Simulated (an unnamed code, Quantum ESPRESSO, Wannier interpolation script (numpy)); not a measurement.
## Berry curvature and Hall response of free-standing triangular Fe monolayer, spacing 2.822 A

Wanted: a Wannier model of free-standing triangular Fe monolayer, spacing 2.822 A with spin–orbit coupling, checked against the run, and its Hall response.

Method: PBEsol, plane waves, spinors with spin–orbit coupling; Wannier interpolation on the unnamed code's states.

## Step 1: Starting point

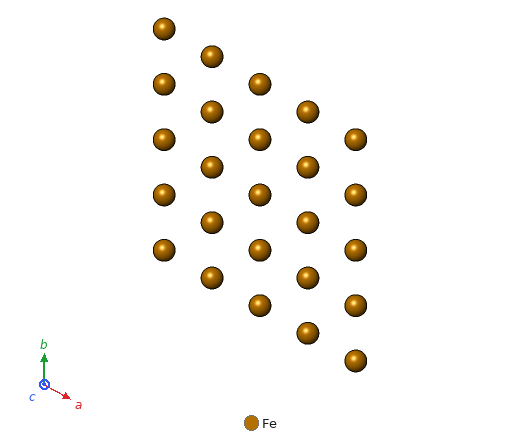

The starting structure, seen from above (iron orange). 4×4×1 cells are drawn. Some periodic images of atoms are drawn too.

The cell holds 1 atom: 1 Fe. Its edges and angles: a = 2.822 Å, b = 2.822 Å, c = 14.000 Å, α = 90.0°, β = 90.0°, γ = 120.0°. model lattice. Vacuum lies along c.

 

## Step 2: The state with spin–orbit coupling

Anomalous and spin Hall currents need spin–orbit coupling here, so the states are spinors from the start. The run fixes the density and the energy scale for the windows of the Wannier step. With the coupling on, the direction of the moments lowers the symmetry and decides which components may be finite. A path through the zone is solved too, as a test for the model.

Starting order: parallel moments, majority spin along (0.00, 0.00, 1.00).

Contents of input.yaml:

```yaml
crystal:
  lattice:
    - [2.822, 0.0, 0.0]
    - [-1.411, 2.443924, 0.0]
    - [0.0, 0.0, 14.0]
  atoms:
    - { symbol: Fe, position: [0.0, 0.0, 0.5], spin: 2.8, spin_axis: [0.0, 0.0, 1.0] }
kpoints:
  mp_grid: { grid: [9, 9, 1] }
  band_path:
    path:
      - [0.0, 0.0, 0.0]
      - [0.4999999762, 3.18e-08, 0.0]
      - [0.3333333175, 0.333333381, 0.0]
      - [0.0, 0.0, 0.0]
    npoints: 15
scf:
  occupations: { method: fermi_dirac, width: 0.05 }
  n_extra_bands: 12
  max_iter: 120
hamiltonian:
  xc: pbesol
  pseudopotentials: { kind: nc_fr }
magnetization:
  noncollinear: true
  spin_orbit: true
basis:
  ecutwfc: 980.0
output:
  write_bands: true
  eigenvalues: true
checkpoint:
  write: ck
accuracy: high
```

Launch:

```bash
$ dft run input.yaml --threads 2 --pin off --max-ram 6144MiB --backend cpu --events-out ev --progress --plain --runs-dir out
```

Numbers of over 12 decimals in the logs are rounded to 6 here.

What it wrote:

```text
Warning: basis.ecutwfc = 980 eV is below the records' recommended 1224.512381 eV, and the density's cutoff is lower with it unless basis.ecutrho_ratio is high enough to keep the records' density cutoff: compare with a run at a higher cutoff
scf.n_extra_bands = 12 over 16 filled bands (N_el = 16.0): the run solves 28 bands
Engine: dft, aarch64-unknown-linux-gnu
Pseudopotentials: kind: nc_fr
Pseudopotential: Fe, nc_fr, valence charge 16, recommended cutoff 1224.512381 eV (normal), Fe.nc_fr.paw (PseudoDojo's, or run here from an input of PseudoDojo's: the run reads no file of this project's for it)
Functional definition: PBEsol
  exchange = pbesol_x
  correlation = pbesol_c
Crystal: 1 atoms, lattice volume = 96.555 Å³
Basis set: ecut = 980 eV, 6689 PW (Γ)
Bands: 28, of which v1, the nominal top of the filled ones, is band 16 counted from 1 (15 counted from 0)
Symmetry: 12 space group operations + 12 with time reversal
Magnetic group: BNS 191.240 (UNI 1470), of the structure as read, at distance tolerance 4.6e-5 Å
k-points: 12 of 81 (time reversal used)
Projection manifold: j_resolved (fully-relativistic pseudo-atomic orbitals)
Non-local potential: Fe, projectors of the file, l = 0: 2, l = 1: 4, l = 2: 4
Initial density: superposition of atomic densities (neutral atoms: chi_scale 0, normalization atom)
Starting moments: Σ|m| = 2.8 μB on 1 of 1 site
Initial wavefunctions: pseudopotential atomic-orbital guess
Functional: x = pbesol(κ = 0.804, μ = 0.123457), c = pbesol(β = 0.046)
SCF iter   1: F=—  HF=-3404.385356 eV  |F-HF|=—  |Δ(HF+E_count)|=         —  Δρ=6.74e-2  dr2=2.06e0  dr2_m=1.01e0  ethr=3.10e-3  |M|=2.91e0 ∫|m|=2.92e0 μB  |m|>n=1.4e-1 m-floor=1.4e-1 τ_xc=0.0e0 mc-row=1.4e-1  β_m=1.00  ⟨swp⟩=8.1  Hψ=2145  notcnv=0  defer=16
preconditioner: auto → none  [metal: Δε(μ)=0.056 eV  Ē_g=7.646 eV  σ=0.050 eV  W_gap=0.27  n_scr=8 (ndim 8)  ℏωp=10.7 eV  f_vac=0.682  D(μ)=2.18/eV (n_scr^D=8)  sad-step TF]
SCF iter   2: F=—  HF=-3404.380585 eV  |F-HF|=—  |Δ(HF+E_count)|=   4.77e-3  Δρ=2.16e-2  dr2=5.61e-1  dr2_m=4.82e-2  ethr=3.10e-3  |M|=2.92e0 ∫|m|=3.06e0 μB  |m|>n=6.7e-2 m-floor=6.7e-2 τ_xc=1.5e-3 mc-row=6.7e-2 uncertified=13698  β_m=1.00  ⟨swp⟩=2.4  Hψ=655  notcnv=0  defer=45
SCF iter   3: F=—  HF=-3404.247197 eV  |F-HF|=—  |Δ(HF+E_count)|=   1.33e-1  Δρ=1.21e-2  dr2=1.33e-1  dr2_m=1.40e-2  ethr=3.10e-3  |M|=2.93e0 ∫|m|=3.12e0 μB  |m|>n=5.2e-2 m-floor=5.2e-2 τ_xc=2.4e-3 mc-row=5.2e-2 uncertified=15928  β_m=1.00  ⟨swp⟩=2.1  Hψ=419  notcnv=0  defer=43
SCF iter   4: F=—  HF=-3404.217935 eV  |F-HF|=—  |Δ(HF+E_count)|=   2.93e-2  Δρ=7.65e-3  dr2=1.02e-2  dr2_m=1.30e-2  ethr=8.34e-4  |M|=2.94e0 ∫|m|=3.16e0 μB  |m|>n=2.7e-2 m-floor=2.7e-2 τ_xc=4.3e-3 mc-row=2.7e-2 uncertified=18490  β_m=1.00  ⟨swp⟩=2.8  Hψ=605  notcnv=0  defer=44
SCF iter   5: F=—  HF=-3404.224736 eV  |F-HF|=—  |Δ(HF+E_count)|=   6.80e-3  Δρ=3.91e-3  dr2=8.30e-3  dr2_m=1.17e-3  ethr=6.40e-5  |M|=2.96e0 ∫|m|=3.18e0 μB  |m|>n=2.0e-2 m-floor=2.1e-2 τ_xc=5.8e-3 mc-row=2.1e-2 uncertified=24032  β_m=1.00  ⟨swp⟩=2.1  Hψ=618  notcnv=0  defer=42
SCF iter   6: F=—  HF=-3404.222351 eV  |F-HF|=—  |Δ(HF+E_count)|=   2.39e-3  Δρ=1.84e-3  dr2=2.47e-4  dr2_m=7.89e-4  ethr=5.19e-5  |M|=2.97e0 ∫|m|=3.20e0 μB  |m|>n=8.1e-4 m-floor=8.1e-4 τ_xc=6.1e-3 mc-row=8.1e-4 uncertified=41984  β_m=0.30  ⟨swp⟩=2.0  Hψ=506  notcnv=0  defer=42
Mixer restart at iter 6: flushing history
spin-set hold released at iteration 6 (site moments contracting): the magnetisation degrees of freedom join the quasi-Newton model from the next iteration; the mixer history was flushed
SCF iter   7: F=—  HF=-3404.222501 eV  |F-HF|=—  |Δ(HF+E_count)|=   1.50e-4  Δρ=1.57e-3  dr2=8.57e-5  dr2_m=5.74e-4  ethr=1.54e-6  |M|=2.97e0 ∫|m|=3.20e0 μB  |m|>n=6.7e-2 m-floor=6.8e-2 τ_xc=6.4e-3 mc-row=6.8e-2 uncertified=31090  β_m=0.65  ⟨swp⟩=2.7  Hψ=473  notcnv=0  defer=42
SCF iter   8: F=—  HF=-3404.222776 eV  |F-HF|=—  |Δ(HF+E_count)|=   2.75e-4  Δρ=1.14e-3  dr2=1.04e-3  dr2_m=1.62e-4  ethr=5.36e-7  |M|=2.98e0 ∫|m|=3.21e0 μB  |m|>n=0.0e0 m-floor=0.0e0 τ_xc=8.8e-3 mc-row=0.0e0 uncertified=3344  β_m=0.54  ⟨swp⟩=2.8  Hψ=535  notcnv=0  defer=42
SCF iter   9: F=—  HF=-3404.222674 eV  |F-HF|=—  |Δ(HF+E_count)|=   1.02e-4  Δρ=4.90e-4  dr2=2.22e-4  dr2_m=8.32e-6  ethr=5.36e-7  |M|=2.98e0 ∫|m|=3.21e0 μB  |m|>n=5.9e-3 m-floor=6.1e-3 τ_xc=9.6e-3 mc-row=6.1e-3 uncertified=24584  β_m=0.47  ⟨swp⟩=3.0  Hψ=588  notcnv=0  defer=42
SCF iter  10: F=—  HF=-3404.222643 eV  |F-HF|=—  |Δ(HF+E_count)|=   3.04e-5  Δρ=2.11e-4  dr2=3.77e-6  dr2_m=1.00e-5  ethr=5.36e-7  |M|=2.98e0 ∫|m|=3.21e0 μB  |m|>n=1.1e-3 m-floor=1.1e-3 τ_xc=9.8e-3 mc-row=1.1e-3 uncertified=19212  β_m=0.74  ⟨swp⟩=2.0  Hψ=381  notcnv=0  defer=42
SCF iter  11: F=—  HF=-3404.222655 eV  |F-HF|=—  |Δ(HF+E_count)|=   1.21e-5  Δρ=7.71e-5  dr2=1.14e-6  dr2_m=1.35e-6  ethr=2.35e-8  |M|=2.99e0 ∫|m|=3.21e0 μB  |m|>n=0.0e0 m-floor=0.0e0 τ_xc=1.1e-2 mc-row=0.0e0 uncertified=5374  β_m=0.77  ⟨swp⟩=2.8  Hψ=528  notcnv=0  defer=42
SCF iter  12: F=—  HF=-3404.222658 eV  |F-HF|=—  |Δ(HF+E_count)|=   2.51e-6  Δρ=3.26e-5  dr2=8.28e-8  dr2_m=2.79e-7  ethr=6.25e-10  |M|=2.99e0 ∫|m|=3.21e0 μB  |m|>n=0.0e0 m-floor=0.0e0 τ_xc=1.0e-2 mc-row=0.0e0 uncertified=3458  β_m=0.88  ⟨swp⟩=10.9  Hψ=1956  notcnv=0
SCF iter  13: F=-3404.222659 eV  HF=-3404.222659 eV  |F-HF|=2.05e-8  |Δ(HF+E_count)|=   9.47e-7  Δρ=8.93e-6  dr2=6.72e-9  dr2_m=2.48e-8  ethr=5.17e-10  |M|=3.00e0 ∫|m|=3.21e0 μB  |m|>n=0.0e0 m-floor=0.0e0 τ_xc=1.0e-2 mc-row=0.0e0 uncertified=3450  ⟨swp⟩=5.0  Hψ=1163  notcnv=0
SCF 1 converged in 13 iterations: F = -3404.222659 eV  dr2 = 6.72e-9
NSCF: frozen V_eff on 46 k-points
SCF converged after 13 iterations
Magnetization: |M| = 2.9957 μB,  M = (+0.0000, -0.0000, +2.9957) μB
Absolute magnetization: 3.2125 μB (∫|m|)
  site 0: m = (-0.0000, +0.0000, +3.0591) μB, |m| = 3.0591 μB  (R = 1.16 Å)
Free energy (F): -3404.222659 eV
Harris-Foulkes:  -3404.222659 eV  (|F-HF|=2.05e-8)
Internal energy: -3404.198026 eV  (E = F + TS)
E sigma→0 (E₀):  -3404.210343 eV
Entropy (-TS):   -0.024633 eV (-24.633 meV/atom)
Fermi energy:    -1.304698 eV
--- Per-component energies (eV) ---
  E_band       = -529.919586
  E_kinetic    = 1564.921953
  E_local      = -9505.940694  (includes V_loc(G=0)·N_el)
  E_nonlocal   = -196.257052
  E_hartree    = 4043.275249
  E_xc         = -476.336213
  E_vxc        = -479.190677  (∫ρ·V_xc dr)
  E_ewald      = 1166.138730
  E_smearing   = -0.024633  (= −TS)
  E_closure    = 0.000000  (closes the sum)
  Σ components = -3404.222659   (vs F -3404.222659, Δ=0.00e0)
--- Band table (eV; the first three rows and the last of 12) ---
  k-point 0: bands = [... 12 lower, -3.7070, -3.3728, -3.3062, -1.2719, -1.0001, -0.9952, -0.8903, -0.8363, ... 8 higher]
  k-point 1: bands = [... 12 lower, -3.6330, -3.5648, -3.3572, -1.1701, -1.1234, -1.0801, -0.7899, -0.5213, ... 8 higher]
  k-point 2: bands = [... 12 lower, -3.8641, -3.4177, -3.3219, -1.4853, -1.3686, -0.8596, -0.3963, -0.3087, ... 8 higher]
  k-point 11: bands = [... 12 lower, -3.8656, -1.7058, -1.6524, -1.3442, -1.2931, -0.2206, 3.3907, 3.4338, ... 8 higher]
```

Wall time 69 s (2 threads of Arm Neoverse N1, shared host); peak memory 0.8 GiB; 2.3 min of CPU time.

In the SCF lines HF is the Harris–Foulkes energy and dr2 the Hartree energy of the density residual, in eV; the loop may stop once dr2 is under the threshold and the program's other checks hold. Hψ counts applications of the Hamiltonian.

Read from the output:

* Fermi energy: -1.305 eV
* magnetization: 2.996 μB

Spin moment about the atom, smooth weight 0.5 Å wide by atom:

```
atom  x (μB)  y (μB)  z (μB)  size
 Fe1    0.00    0.00    2.87  2.87
```

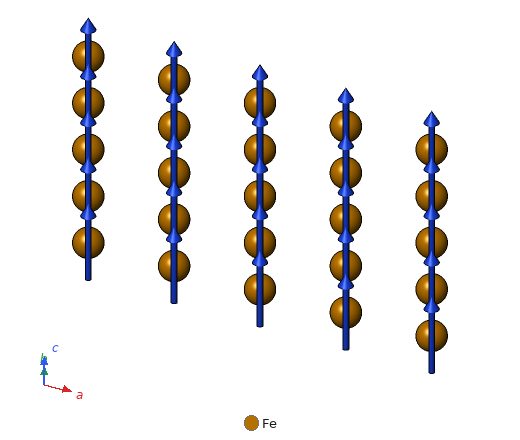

Spin moment about the atom, smooth weight 0.5 Å wide as arrows, the longest 2.87 μB. 4×4×1 cells are drawn. Some periodic images of atoms are drawn too.

The run ends ferromagnetic, in the typed pattern.

The cutoff lies under the one recommended for these potentials, to save time; total energies need not be converged at it.

## Step 3: The Wannier set

The dense sums are done on a tight-binding model made from this coarse mesh. The frozen window covers the Fermi energy, where the model has to be best; the outer window reaches high to give the trial orbitals states to project on.

Trial orbitals: Fe 4s, Fe 4p and Fe 3d (18 spinor functions). The windows are counted from the Fermi energy of the run before: outer to 38.0 eV above it, frozen to 3.0 eV.

input.yaml, the sections that differ from step 2:

```yaml
kpoints:
  mp_grid: { grid: [9, 9, 1] }
checkpoint:
  read: ck
  post_process_only: true
output:
  wannier:
    kmesh: [6, 6, 1]
    projections:
      - { species: Fe, l: s, shell: 4 }
      - { species: Fe, l: p, shell: 4 }
      - { species: Fe, l: d, shell: 3 }
    seedname: w
    disentanglement: { window: [-6.62, 36.7], frozen_window: [-6.62, 1.7] }
# crystal, scf, hamiltonian, magnetization, basis, accuracy: as in step 2
```

What it wrote:

```text
[...]
Fe: the file doesn't list 4p, so it is added from the neutral free atom
[...]
Crystal: 1 atoms, lattice volume = 96.555 Å³
Basis set: ecut = 980 eV, 6689 PW (Γ)
Bands: 28, of which v1, the nominal top of the filled ones, is band 16 counted from 1 (15 counted from 0)
Symmetry: 12 space group operations + 12 with time reversal
[...]
k-points: 12 of 81 (time reversal used)
Projection manifold: j_resolved (fully-relativistic pseudo-atomic orbitals)
[...]
Stability of the state it starts from, as read at its close in the noncollinear treatment: not read negative (Ritz values of 1 − χ₀K, real part plus size of imaginary part, from 0.32 to 0.59, by its mixing steps under the symmetry group of the SCF that read it)
Starting moments: Σ|m| = 2.8 μB on 1 of 1 site; this step starts from the density that it was given
[...]
NSCF: frozen V_eff on 12 k-points
SCF 1: post-processed at a frozen density
[...]
the Wannier pass solved 10 of the 36 points of its mesh, and has the states at the others by symmetry: states obtained by the crystal's operations at points that were solved too leave a residual of 2.67e-13 eV (read by the count's bands and the next), within 1.11e-5 eV
[...]
post-processed at a frozen density (a non-self-consistent diagonalisation pass)
Frozen density: held to its close (this run's Kohn–Sham map moves it by 1.004 times the closing residual that it is held to, a close tighter than 2.5e-8 e/Å³ being held as that figure; up to 4 times is held)
Magnetization: |M| = 2.9957 μB,  M = (-0.0000, -0.0000, +2.9957) μB
Absolute magnetization: 3.2125 μB (∫|m|)
  site 0: m = (-0.0000, +0.0000, +3.0591) μB, |m| = 3.0591 μB  (R = 1.16 Å)
Free energy (F): -3404.222659 eV
[...]
Internal energy: -3404.198026 eV  (E = F + TS)
E sigma→0 (E₀):  -3404.210343 eV
Entropy (-TS):   -0.024633 eV (-24.633 meV/atom)
Fermi energy:    -1.304698 eV
[...]
--- Band table (eV; the first three rows and the last of 12) ---
  k-point 0: bands = [... 12 lower, -3.7070, -3.3728, -3.3062, -1.2719, -1.0001, -0.9952, -0.8903, -0.8363, ... 8 higher]
  k-point 1: bands = [... 12 lower, -3.6330, -3.5648, -3.3572, -1.1701, -1.1234, -1.0801, -0.7899, -0.5213, ... 8 higher]
  k-point 2: bands = [... 12 lower, -3.8641, -3.4177, -3.3219, -1.4853, -1.3686, -0.8596, -0.3963, -0.3087, ... 8 higher]
  k-point 11: bands = [... 12 lower, -3.8656, -1.7058, -1.6524, -1.3442, -1.2931, -0.2206, 3.3907, 3.4338, ... 8 higher]
```

Run time: 9 min. Hardware: 2 threads; peak memory 2.2 GiB; 18 min of CPU time.

The run wrote the overlaps, projections and energies for the next step.

(Part 1 of 2 ends here.)

[Logs and program files are shortened in this print: banners, set-up blocks, solver, clock and traceback lines can be left out without a mark of their own.]

[Logs are printed without paths, hosts, clocks, repeated set-up lines and the standing remarks that a program may print on its own settings, such as how far it seeks lower states.]

[Hosts, paths, dates, database ids (printed as entryN), source tags and the programs' standing remarks are cut or masked in the printed files.]

[Where a cell is said to come from a database of computed structures, the database is the Materials Project.]

[Lattice constants of own cells that a recipe calls measured were typed without a cited source.]

[This study's Quantum ESPRESSO runs used version 7.5.]
